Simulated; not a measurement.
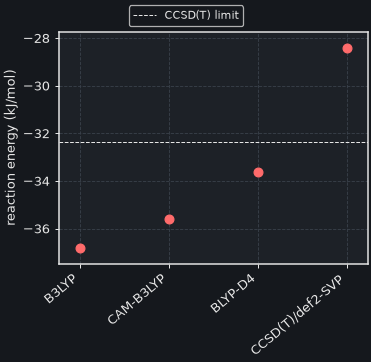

Electronic reaction energy of GeHSCl ([SH][Ge][Cl]) [singlet] + HBr (Br) → GeBrCl ([Cl][Ge][Br]) [singlet] + H₂S (S) (SMILES in brackets) at several levels (functionals in def2-TZVPP unless a basis is named), isolated molecules at PBE0-D4 triple-zeta geometries, minima by their frequencies, no zero-point or thermal terms. The line is frozen-core CCSD(T) at the basis limit (MP2 extrapolated from triple and quadruple zeta, plus CCSD(T) less MP2 in a smaller set). No dispersion term is added to B3LYP and CAM-B3LYP. The distance of CCSD(T)/def2-SVP to the limit includes basis error.

Question: Which level comes closest to the line (CCSD(T) limit), and which misses most?

Answer: Closest BLYP-D4 (−33.6 kJ/mol), against −32.4 kJ/mol; farthest B3LYP (−36.8 kJ/mol).

Question: What range do the values span, the line included?

Answer: From −36.8 kJ/mol (B3LYP) to −28.4 kJ/mol (CCSD(T)/def2-SVP).

Caveats: no scalar relativity up to krypton; outer-core shells are correlated without core-valence functions, which makes the correlated values less sure.
